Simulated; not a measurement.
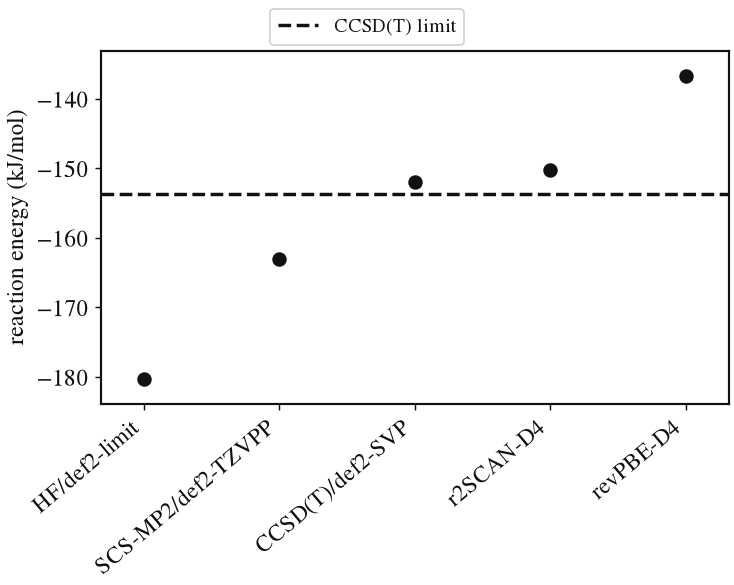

Electronic reaction energy of CH₅FOSi (OC(F)[SiH3]) + MgH₂O ([OH][MgH]) → MgSiH₄O ([MgH][O][SiH3]) + CH₃FO (OCF) (SMILES in brackets) at several levels (functionals in def2-TZVPP unless a basis is named), isolated molecules at PBE0-D4 triple-zeta geometries, minima by their frequencies, no zero-point or thermal terms. The line is frozen-core CCSD(T) at the basis limit (MP2 extrapolated from triple and quadruple zeta, plus CCSD(T) less MP2 in a smaller set). The distance of SCS-MP2/def2-TZVPP and CCSD(T)/def2-SVP to the limit includes basis error.

Which level comes closest to the line (CCSD(T) limit), and which misses most?

Closest CCSD(T)/def2-SVP (−151.9 kJ/mol), against −153.7 kJ/mol; farthest HF/def2-limit (−180.3 kJ/mol).

Give the values.

| level | kJ/mol | less CCSD(T) limit |
| --- | --- | --- |
| HF/def2-limit | −180.3 | −26.7 |
| SCS-MP2/def2-TZVPP | −163.1 | −9.4 |
| CCSD(T)/def2-SVP | −151.9 | 1.7 |
| r2SCAN-D4 | −150.2 | 3.5 |
| revPBE-D4 | −136.7 | 17.0 |
| CCSD(T) limit | −153.7 | 0.0 |

Note: outer-core shells are correlated without core-valence functions, which makes the correlated values less sure.
